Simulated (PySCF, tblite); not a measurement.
# H3NO: bond homolysis, EPR parameters, part 2 of 3

tblite 0.8.0 and PySCF 2.14.0. Atoms count from 0.

## 11. Optimising the geometry at PBE0-D3(BJ)/def2-SVPD

This step treats HO radical, labelled `[OH]` (the label fixes atoms and charge, not where charge and spin sit).

Job settings and geometry (Å):

```
{"job": {"xc": "PBE0", "basis": "def2-SVPD", "d3": "d3bj", "grid": 1, "kind": "geom"}, "charge": 0, "multiplicity": 2}
O      0.793370    -0.266311    -0.403160
H      1.455275    -0.160433     0.288562
```

The program printed:

```text
step   0  E = -75.60095154  max force = 0.008020
step   1  E = -75.60107272  max force = 0.001226
step   2  E = -75.60107939  max force = 0.000222
optimisation converged
```

Wall time 0.92 s (1 thread of Arm Neoverse N1, shared host).

Step by step:

```csv
step,energy from step 0 (eV),largest force component (eV/Å)
0,0.0000,0.4124
1,-0.0033,0.0630
2,-0.0035,0.0114
```

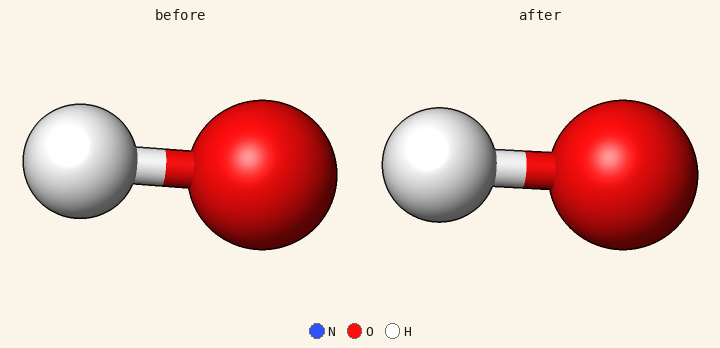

The geometry before (left) and after (right).

The bond:

```
 bond  before (Å)  after (Å)  change (Å)
O0–H1       0.963      0.975      +0.011
```

Where it ended (Å):

```
O     0.7907   -0.2813   -0.4060
H     1.4578   -0.1455    0.2915
```

| at the end point | value |
| --- | --- |
| point group (found at 0.08 Å tolerance) | Cinfv |
| rotational constants (GHz, main isotopes) | 561.2, 561.2 |
| dipole moment (D) | 1.69 |
| ⟨S²⟩ | 0.753 |

## 12. Single point (NH₂ radical): wB97X-D3(BJ)/def2-TZVP

Geometry: PBE0-D3(BJ)/def2-SVPD.

Job settings and geometry (Å):

```
{"job": {"kind": "sp", "xc": "wB97X", "basis": "def2-TZVP", "d3": "d3bj", "grid": 2}, "charge": 0, "multiplicity": 2}
N     -0.384117     0.139616     0.245973
H     -1.068916    -0.614183     0.096235
H     -0.753036     0.909004    -0.329855
```

The program printed:

```text
coarse grid: 2304 points
cycle   1  E = -55.9114380659  dE = -2.350e-01  |g| = 1.429e-01  |ddm| = 7.365e-01
cycle   2  E = -55.9212680477  dE = -9.830e-03  |g| = 4.824e-02  |ddm| = 1.155e-01
cycle   3  E = -55.9221062865  dE = -8.382e-04  |g| = 1.721e-02  |ddm| = 2.867e-02
cycle   4  E = -55.9222433939  dE = -1.371e-04  |g| = 5.367e-03  |ddm| = 1.341e-02
cycle   5  E = -55.9222663219  dE = -2.293e-05  |g| = 1.233e-03  |ddm| = 5.426e-03
cycle   6  E = -55.9222688510  dE = -2.529e-06  |g| = 2.681e-04  |ddm| = 2.375e-03
final grid: 21736 points
cycle   7  E = -55.9175851016  dE = -1.121e-05  |g| = 1.066e-03  |ddm| = 4.079e-03
cycle   8  E = -55.9175856187  dE = -5.171e-07  |g| = 6.528e-04  |ddm| = 1.043e-03
cycle   9  E = -55.9175858020  dE = -1.834e-07  |g| = 1.796e-04  |ddm| = 3.856e-04
cycle  10  E = -55.9175858411  dE = -3.909e-08  |g| = 5.352e-05  |ddm| = 2.615e-04
cycle  11  E = -55.9175858464  dE = -5.303e-09  |g| = 1.305e-05  |ddm| = 1.241e-04
converged SCF energy = -55.9175858464
```

It took 0.72 s on 1 thread of Arm Neoverse N1, shared host.

## 13. Single point (HO radical): wB97X-D3(BJ)/def2-TZVP

Geometry: PBE0-D3(BJ)/def2-SVPD.

Job settings and geometry (Å):

```
{"job": {"kind": "sp", "xc": "wB97X", "basis": "def2-TZVP", "d3": "d3bj", "grid": 2}, "charge": 0, "multiplicity": 2}
O      0.790750    -0.281280    -0.406046
H      1.457801    -0.145461     0.291453
```

The program printed:

```text
coarse grid: 1712 points
cycle   1  E = -75.7557460739  dE = -2.152e-01  |g| = 2.102e-01  |ddm| = 6.314e-01
cycle   2  E = -75.7681311327  dE = -1.239e-02  |g| = 1.371e-01  |ddm| = 1.997e-01
cycle   3  E = -75.7740713040  dE = -5.940e-03  |g| = 2.264e-02  |ddm| = 6.945e-02
cycle   4  E = -75.7742699326  dE = -1.986e-04  |g| = 4.641e-03  |ddm| = 1.380e-02
cycle   5  E = -75.7742894969  dE = -1.956e-05  |g| = 1.308e-03  |ddm| = 5.260e-03
cycle   6  E = -75.7742919048  dE = -2.408e-06  |g| = 3.085e-04  |ddm| = 2.113e-03
final grid: 16584 points
cycle   7  E = -75.7763815627  dE = -8.352e-06  |g| = 1.175e-03  |ddm| = 3.561e-03
cycle   8  E = -75.7763817722  dE = -2.095e-07  |g| = 7.864e-04  |ddm| = 7.815e-04
cycle   9  E = -75.7763819644  dE = -1.922e-07  |g| = 1.028e-04  |ddm| = 4.030e-04
cycle  10  E = -75.7763819711  dE = -6.701e-09  |g| = 2.064e-05  |ddm| = 8.463e-05
converged SCF energy = -75.7763819711
```

Run time: 0.46 s. Hardware: 1 thread of Arm Neoverse N1, shared host.

## 14. Optimising the geometry with GFN2-xTB

This step treats H₂NO radical, labelled `[NH]O` (the label fixes atoms and charge, not where charge and spin sit).

Job settings and geometry (Å):

```
{"job": {"kind": "relax", "xc": "GFN2-xTB", "basis": "xTB"}, "charge": 0, "multiplicity": 2}
N     -0.389500     0.144900     0.243100
O      0.777300    -0.249800    -0.409500
H     -0.750200     0.903900    -0.322400
H      1.452600    -0.156200     0.279600
```

The program printed:

```text
step      E/eV     max force
  0    -213.77649    1.357
  1    -213.82423    0.775
  2    -213.87145    1.095
  3    -214.00109    2.710
  4    -214.09178    1.908
  5    -214.16137    0.395
  6    -214.16492    0.669
  7    -214.17075    0.297
  8    -214.17391    0.175
  9    -214.17588    0.137
 10    -214.17618    0.050
 11    -214.17622    0.017
 12    -214.17624    0.011
 13    -214.17624    0.010
 14    -214.17625    0.006
```

Step by step:

```
step  energy from step 0 (eV)  largest force (eV/Å)
   0                   0.0000                1.3566
   1                  -0.0477                0.7750
   2                  -0.0950                1.0952
   3                  -0.2246                2.7100
   4                  -0.3153                1.9078
   5                  -0.3849                0.3949
   6                  -0.3884                0.6688
   7                  -0.3943                0.2973
   8                  -0.3974                0.1747
   9                  -0.3994                0.1375
  10                  -0.3997                0.0503
  11                  -0.3997                0.0175
  12                  -0.3998                0.0108
  13                  -0.3998                0.0099
  14                  -0.3998                0.0059
```

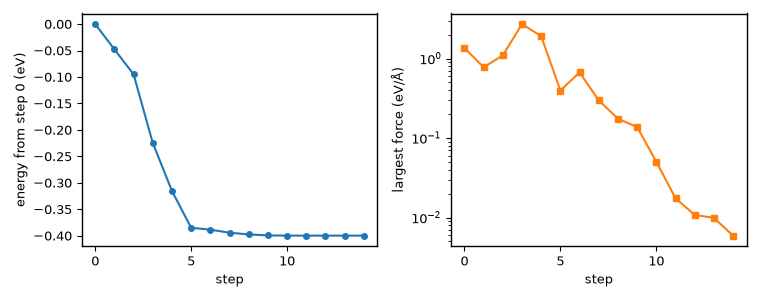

Energy and largest force along the relaxation.

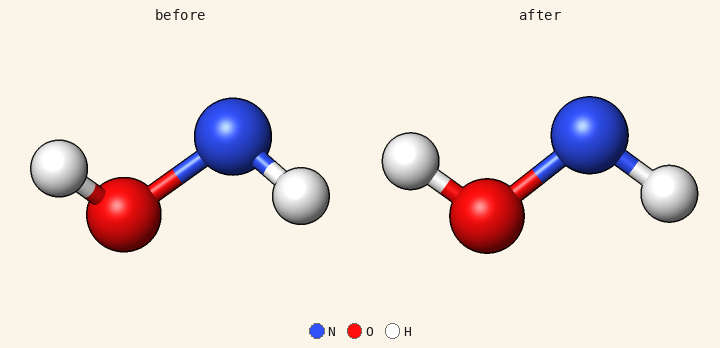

The geometry before (left) and after (right).

Close pairs (by a distance rule), those that changed most:

```csv
bond,before (Å),after (Å),change (Å)
N0–O1,1.394,1.354,-0.040
N0–H2,1.013,1.023,+0.010
O1–H3,0.969,0.972,+0.003
```

The next job starts from the end point, and lists it.

## 15. Vibrational analysis with GFN2-xTB

Job settings and geometry (Å):

```
{"job": {"kind": "ir", "xc": "GFN2-xTB", "basis": "xTB"}, "charge": 0, "multiplicity": 2}
N     -0.285342     0.318234     0.296691
O      0.841592    -0.007212    -0.380352
H     -0.903804     0.745593    -0.396773
H      1.437718    -0.413857     0.271296
```

The program printed:

```text
mode    cm-1     km/mol
  1     714.3    239.09
  2    1137.5    146.84
  3    1237.4     15.89
  4    1408.6      7.58
  5    3288.2     10.83
  6    3412.5     30.32
ZPE 66.982  H(298)-E 77.292  G(298)-E 7.718 kJ/mol  S 233.36 J/(mol K)
```

Which atoms move in the most intense modes:

```csv
cm⁻¹,km/mol,atoms
714,239.1,"H3 49 %, H2 44 %"
1138,146.8,"H3 51 %, H2 41 %"
1237,15.9,"N0 53 %, O1 42 %"
1409,7.6,"H2 47 %, H3 34 %, N0 11 %"
3288,10.8,H2 93 %
3412,30.3,H3 94 %
```

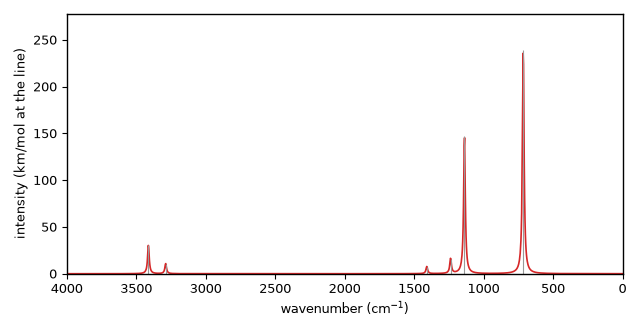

The infrared spectrum from these modes, unscaled. Lines are broadened to a width of 14 cm⁻¹ (Lorentzian).

## 16. Optimising the geometry at PBE0-D3(BJ)/def2-SVPD

This step treats H2NO radical, labelled `[NH]O` (the label fixes atoms and charge, not where charge and spin sit).

Job settings and geometry (Å):

```
{"job": {"xc": "PBE0", "basis": "def2-SVPD", "d3": "d3bj", "grid": 1, "kind": "geom"}, "charge": 0, "multiplicity": 2}
N     -0.285342     0.318234     0.296691
O      0.841592    -0.007212    -0.380352
H     -0.903804     0.745593    -0.396773
H      1.437718    -0.413857     0.271296
```

The program printed:

```text
step   0  E = -130.84585977  max force = 0.010416
step   1  E = -130.84577842  max force = 0.005249
step   2  E = -130.84644560  max force = 0.002887
step   3  E = -130.84654036  max force = 0.003170
step   4  E = -130.84662941  max force = 0.000189
step   5  E = -130.84662946  max force = 0.000198
optimisation converged
```

Wall time 7.9 s (1 thread of Arm Neoverse N1, shared host).

Step by step: (the energy doesn't fall at every step)

| step | energy from step 0 (eV) | largest force component (eV/Å) |
| --- | --- | --- |
| 0 | 0.0000 | 0.5356 |
| 1 | 0.0022 | 0.2699 |
| 2 | -0.0159 | 0.1485 |
| 3 | -0.0185 | 0.1630 |
| 4 | -0.0209 | 0.0097 |
| 5 | -0.0209 | 0.0102 |

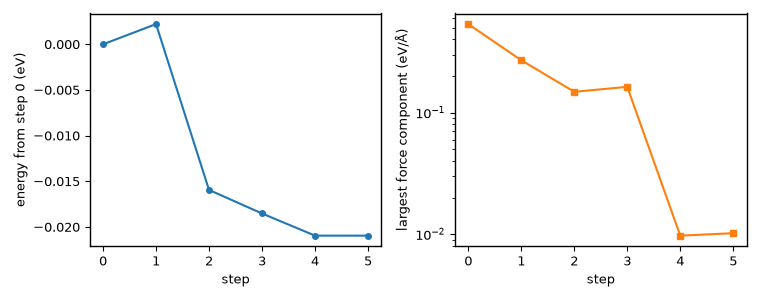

Energy and largest force along the relaxation.

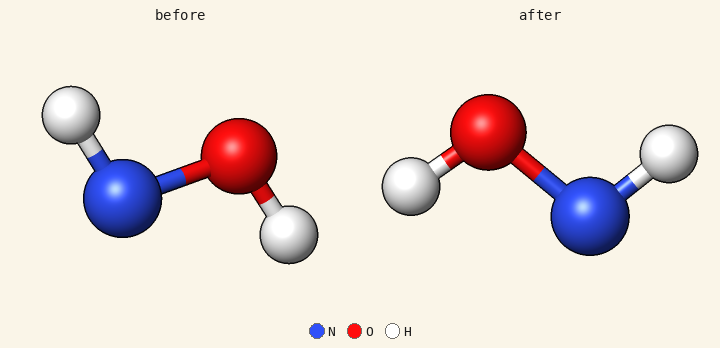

Before and after, at one scale.

Distances of close pairs at the start and the end, largest changes first:

| bond | before (Å) | after (Å) | change (Å) |
| --- | --- | --- | --- |
| N0–O1 | 1.354 | 1.346 | -0.008 |
| O1–H3 | 0.972 | 0.965 | -0.007 |
| N0–H2 | 1.023 | 1.028 | +0.005 |

The end geometry stands in the next job.

| at the end point | value |
| --- | --- |
| point group (found at 0.08 Å tolerance) | Cs |
| rotational constants (GHz, main isotopes) | 304.3, 32.765, 29.580 |
| dipole moment (D) | 0.74 |
| ⟨S²⟩ | 0.755 |

## 17. Single point (H2NO radical, [NH]O): wB97X-D3(BJ)/def2-TZVP

Geometry: PBE0-D3(BJ)/def2-SVPD.

Job settings and geometry (Å):

```
{"job": {"kind": "sp", "xc": "wB97X", "basis": "def2-TZVP", "d3": "d3bj", "grid": 2}, "charge": 0, "multiplicity": 2}
N      0.835855     0.029054     0.312687
O     -0.293462     0.276297    -0.377475
H      1.561327     0.291093    -0.366705
H     -1.013718     0.046354     0.222270
```

The program printed:

```text
coarse grid: 3392 points
cycle   1  E = -131.1288935056  dE =  2.735e-02  |g| = 2.908e-01  |ddm| = 1.036e+00
cycle   2  E = -131.1394845662  dE = -1.059e-02  |g| = 2.589e-01  |ddm| = 2.516e-01
cycle   3  E = -131.1596501991  dE = -2.017e-02  |g| = 6.010e-02  |ddm| = 1.205e-01
cycle   4  E = -131.1609171543  dE = -1.267e-03  |g| = 7.246e-03  |ddm| = 3.006e-02
cycle   5  E = -131.1609887960  dE = -7.164e-05  |g| = 2.992e-03  |ddm| = 1.200e-02
cycle   6  E = -131.1610008979  dE = -1.210e-05  |g| = 1.527e-03  |ddm| = 4.277e-03
cycle   7  E = -131.1610045987  dE = -3.701e-06  |g| = 6.565e-04  |ddm| = 2.404e-03
final grid: 32944 points
cycle   8  E = -131.1591315319  dE = -1.821e-05  |g| = 2.228e-03  |ddm| = 7.113e-03
cycle   9  E = -131.1591316609  dE = -1.290e-07  |g| = 2.401e-03  |ddm| = 1.916e-03
cycle  10  E = -131.1591336008  dE = -1.940e-06  |g| = 3.567e-04  |ddm| = 1.011e-03
cycle  11  E = -131.1591337603  dE = -1.596e-07  |g| = 1.217e-04  |ddm| = 4.774e-04
cycle  12  E = -131.1591337992  dE = -3.888e-08  |g| = 4.000e-05  |ddm| = 3.219e-04
cycle  13  E = -131.1591338016  dE = -2.365e-09  |g| = 1.754e-05  |ddm| = 7.010e-05
converged SCF energy = -131.1591338016
```

Run time: 2.1 s. Hardware: 1 thread of Arm Neoverse N1, shared host.

## 18. Bond homolysis: wB97X-D3(BJ)/def2-TZVP

This step combines the energies above: geometries from PBE0-D3(BJ)/def2-SVPD, zero-point and thermal terms from GFN2-xTB.

Job settings and geometry (Å):

```
{"job": {"kind": "bd", "cap": 8, "geom": {"xc": "PBE0", "basis": "def2-SVPD", "d3": "d3bj", "grid": 1}, "level": {"xc": "wB97X", "basis": "def2-TZVP", "d3": "d3bj"}}, "charge": 0, "multiplicity": 1}
N     -0.405791     0.150994     0.248417
O      0.788025    -0.258450    -0.386489
H     -1.052452    -0.627505     0.129060
H     -0.767645     0.911498    -0.325546
H      1.455107    -0.170830     0.300188
```

Output (the driver's rows laid out field by field):

```text
homolysis bond by bond, wB97X-D3(BJ)/def2-TZVP // PBE0-D3(BJ)/def2-SVPD

row 1
  atoms                   1 4
  elements                O H
  length                  0.9614
  fragments               formula H2NO, charge 0, multiplicity 2, smiles N[O], kept yes, pieces 1, point_group Cs, largest_spin O 0.61; formula H, charge 0, multiplicity 2, smiles [H], kept yes, pieces 1
  electronic              329.91
  zero_kelvin             296.23
  enthalpy                301.83
  free_energy             268.34

row 2
  atoms                   0 1
  elements                N O
  length                  1.4128
  fragments               formula H2N, charge 0, multiplicity 2, smiles [NH2], kept yes, pieces 1, point_group C2v, largest_spin N 1.052; formula HO, charge 0, multiplicity 2, smiles [OH], kept yes, pieces 1, point_group Cinfv, largest_spin O 1.026
  electronic              291.04
  zero_kelvin             261.62
  enthalpy                268.82
  free_energy             226.76

row 3
  atoms                   0 2
  elements                N H
  length                  1.0191
  fragments               formula H2NO, charge 0, multiplicity 2, smiles [NH]O, kept yes, pieces 1, point_group Cs, largest_spin N 0.827; formula H, charge 0, multiplicity 2, smiles [H], kept yes, pieces 1
  electronic              369.23
  zero_kelvin             336.92
  enthalpy                342.01
  free_energy             309.13
```

It took 32 s on 1 thread of Arm Neoverse N1, shared host.

Some single points behind these values are not shown above.

Dissociation energies (kJ/mol, gas phase, 298 K for the thermal columns):

| bond | fragments | electronic | enthalpy | free energy |
| --- | --- | --- | --- | --- |
| O1–H4 | N[O] + [H] | 329.9 | 301.8 | 268.3 |
| N0–O1 | [NH2] + [OH] | 291.0 | 268.8 | 226.8 |
| N0–H2 | [NH]O + [H] | 369.2 | 342.0 | 309.1 |

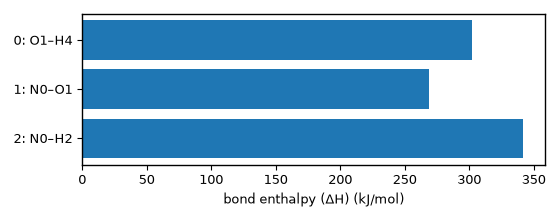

Dissociation energies, as enthalpies.

## 19. EPR parameters (NH₂ radical): UKS B3LYP, pcH-1 on H N

Job settings and geometry (Å):

```
{"job": {"kind": "epr", "basis": "pcH-1"}, "charge": 0, "multiplicity": 2}
N     -0.384117     0.139616     0.245973
H     -1.068916    -0.614183     0.096235
H     -0.753036     0.909004    -0.329855
```

Level: UKS B3LYP, pcH-1 on H N, non-relativistic, mean-field spin-orbit, GIAO.

The program printed:

```text
UKS, coarse grid
  cycle   1  E = -55.87312701  |g| = 1.45e-01
  cycle   2  E = -55.87651218  |g| = 1.26e-01
  cycle   3  E = -55.88301373  |g| = 2.69e-02
  cycle   4  E = -55.88330837  |g| = 3.64e-03
  cycle   5  E = -55.88331950  |g| = 9.01e-04
  cycle   6  E = -55.88332020  |g| = 2.03e-04
UKS, final grid
  cycle   1  E = -55.88331684  |g| = 1.63e-04
  cycle   2  E = -55.88331685  |g| = 1.82e-04
  cycle   3  E = -55.88331686  |g| = 2.13e-05
  cycle   4  E = -55.88331686  |g| = 1.04e-06
internal stability: stable
E = -55.88331686 Eh   <S^2> = 0.7527 (exact 0.7500)
g shifts (ppm)      1          2          3
  rmc          -203       -203       -203
  gc             -4         47         40
  oz_so           1       1546       5382
  total        -206       1390       5219
hyperfine (MHz)  atom isotope    a_iso     a_fc   dipolar eigenvalues
    0   14N      28.43      28.43    -46.73    -45.20     91.92
    1    1H     -62.87     -62.87    -54.90    -10.11     65.01
    2    1H     -62.87     -62.87    -54.89    -10.11     65.00
```

Wall time 2.2 s (1 thread of Arm Neoverse N1, shared host).

Principal g values 2.00211, 2.00371, 2.00754; g(iso) = 2.00445, against 2.00232 for a free electron.

Mean a(iso) over the nuclei that a row names, and the largest dipolar term of the row (other rows stand at the frozen geometry):

| nuclei | isotope | a(iso) (MHz) | a(iso) (G, at g = 2.0023) | largest dipolar term (MHz) |
| --- | --- | --- | --- | --- |
| H1, H2 | 1H | -62.9 | -22.4 | 65.0 |
| N0 | 14N | 28.4 | 10.1 | 91.9 |

Mulliken spin populations:

| atom | value (e) |
| --- | --- |
| N0 | 1.07 |
| H1 | -0.03 |
| H2 | -0.03 |

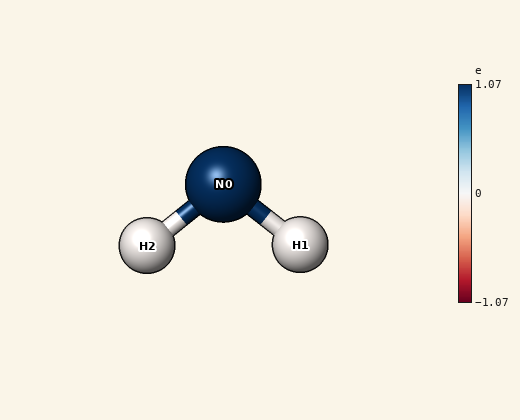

Mulliken spin populations, as colours on the atoms.

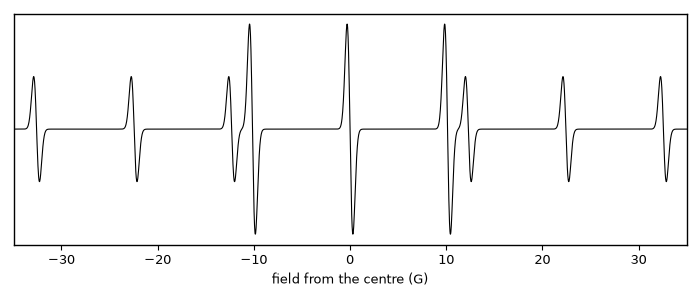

First-order isotropic spectrum (first derivative, main isotopes with spin only, couplings over 0.8 MHz, Gaussian width 0.3 G; couplings of the frozen geometry, rotation of groups not averaged beyond the rows shown).

## 20. Spectra of the species

Job settings and geometry (Å):

```
{"job": {"kind": "bd", "cap": 8, "geom": {"xc": "PBE0", "basis": "def2-SVPD", "d3": "d3bj", "grid": 1}, "level": {"xc": "wB97X", "basis": "def2-TZVP", "d3": "d3bj"}, "spectra": true}, "charge": 0, "multiplicity": 1}
N     -0.405791     0.150994     0.248417
O      0.788025    -0.258450    -0.386489
H     -1.052452    -0.627505     0.129060
H     -0.767645     0.911498    -0.325546
H      1.455107    -0.170830     0.300188
```

The program printed:

```text
epr [NH2] +0: UKS B3LYP, pcH-1 on H N, non-relativistic, mean-field spin-orbit, GIAO
```

Wall time 2.3 s (1 thread of Arm Neoverse N1, shared host).

This step only lists the spectra that were run on the species above.

## 21. Single point (H3NO): M06-L/pcseg-2

Geometry: PBE0-D3(BJ)/def2-SVPD.

Job settings and geometry (Å):

```
{"job": {"kind": "sp", "xc": "M06-L", "basis": "pcseg-2", "grid": 3}, "charge": 0, "multiplicity": 1}
N     -0.405791     0.150994     0.248417
O      0.788025    -0.258450    -0.386489
H     -1.052452    -0.627505     0.129060
H     -0.767645     0.911498    -0.325546
H      1.455107    -0.170830     0.300188
```

The program printed:

```text
coarse grid: 17720 points
cycle   1  E = -131.6859560740  dE =  1.148e-01  |g| = 5.777e-01  |ddm| = 1.579e+00
cycle   2  E = -131.5867519366  dE =  9.920e-02  |g| = 9.289e-01  |ddm| = 8.996e-01
cycle   3  E = -131.7447179838  dE = -1.580e-01  |g| = 1.123e-01  |ddm| = 6.050e-01
cycle   4  E = -131.7466626258  dE = -1.945e-03  |g| = 4.799e-02  |ddm| = 8.570e-02
cycle   5  E = -131.7471177967  dE = -4.552e-04  |g| = 9.997e-03  |ddm| = 3.317e-02
cycle   6  E = -131.7471360831  dE = -1.829e-05  |g| = 1.297e-03  |ddm| = 7.627e-03
cycle   7  E = -131.7471363516  dE = -2.685e-07  |g| = 2.628e-04  |ddm| = 9.833e-04
final grid: 57408 points
cycle   8  E = -131.7468208644  dE = -3.430e-06  |g| = 7.044e-04  |ddm| = 7.044e-03
cycle   9  E = -131.7468208361  dE =  2.830e-08  |g| = 7.908e-04  |ddm| = 9.601e-04
cycle  10  E = -131.7468209576  dE = -1.215e-07  |g| = 1.497e-04  |ddm| = 5.109e-04
cycle  11  E = -131.7468209610  dE = -3.418e-09  |g| = 7.621e-05  |ddm| = 1.174e-04
converged SCF energy = -131.7468209610
```

It took 5.4 s on 1 thread of Arm Neoverse N1, shared host.

## 22. Single point (H₂NO radical, N[O]): M06-L/pcseg-2

Geometry: PBE0-D3(BJ)/def2-SVPD.

Job settings and geometry (Å):

```
{"job": {"kind": "sp", "xc": "M06-L", "basis": "pcseg-2", "grid": 3}, "charge": 0, "multiplicity": 2}
N     -0.398519     0.038294    -0.149969
O      0.768451    -0.033684     0.321376
H     -1.045615    -0.739414    -0.024933
H     -0.741836     0.921070    -0.526499
```

The program printed:

```text
coarse grid: 15248 points
cycle   1  E = -131.0144933206  dE =  2.720e-01  |g| = 5.069e-01  |ddm| = 1.095e+00
cycle   2  E = -130.4553059695  dE =  5.592e-01  |g| = 1.257e+00  |ddm| = 1.804e+00
cycle   3  E = -131.1206840896  dE = -6.654e-01  |g| = 5.154e-02  |ddm| = 1.573e+00
cycle   4  E = -131.1210910119  dE = -4.069e-04  |g| = 4.561e-02  |ddm| = 7.451e-02
cycle   5  E = -131.1217867299  dE = -6.957e-04  |g| = 1.500e-02  |ddm| = 2.486e-02
cycle   6  E = -131.1218803588  dE = -9.363e-05  |g| = 4.626e-03  |ddm| = 1.311e-02
cycle   7  E = -131.1218894005  dE = -9.042e-06  |g| = 6.656e-04  |ddm| = 4.214e-03
final grid: 47600 points
cycle   8  E = -131.1216174417  dE = -2.204e-06  |g| = 1.352e-03  |ddm| = 4.435e-03
cycle   9  E = -131.1216149488  dE =  2.493e-06  |g| = 2.946e-03  |ddm| = 2.054e-03
cycle  10  E = -131.1216181310  dE = -3.182e-06  |g| = 3.033e-04  |ddm| = 1.541e-03
cycle  11  E = -131.1216181643  dE = -3.335e-08  |g| = 9.507e-05  |ddm| = 2.734e-04
cycle  12  E = -131.1216181681  dE = -3.759e-09  |g| = 2.449e-05  |ddm| = 7.714e-05
converged SCF energy = -131.1216181681
```

Wall time 7 s (1 thread of Arm Neoverse N1, shared host).

## 23. Single point (H radical): M06-L/pcseg-2

Geometry: atom.

Job settings and geometry (Å):

```
{"job": {"kind": "sp", "xc": "M06-L", "basis": "pcseg-2", "grid": 3}, "charge": 0, "multiplicity": 2}
H      0.000000     0.000000     0.000000
```

The program printed:

```text
coarse grid: 2472 points
cycle   1  E = -0.5015758369  dE = -6.166e-02  |g| = 3.811e-02  |ddm| = 3.418e-01
cycle   2  E = -0.5038050269  dE = -2.229e-03  |g| = 1.523e-03  |ddm| = 9.348e-02
cycle   3  E = -0.5038097570  dE = -4.730e-06  |g| = 1.180e-04  |ddm| = 6.941e-03
final grid: 9808 points
cycle   4  E = -0.5038095259  dE = -8.897e-09  |g| = 1.037e-05  |ddm| = 1.585e-04
converged SCF energy = -0.5038095259
```

It took 0.14 s on 1 thread of Arm Neoverse N1, shared host.

(Continued in part 3 of 3.)
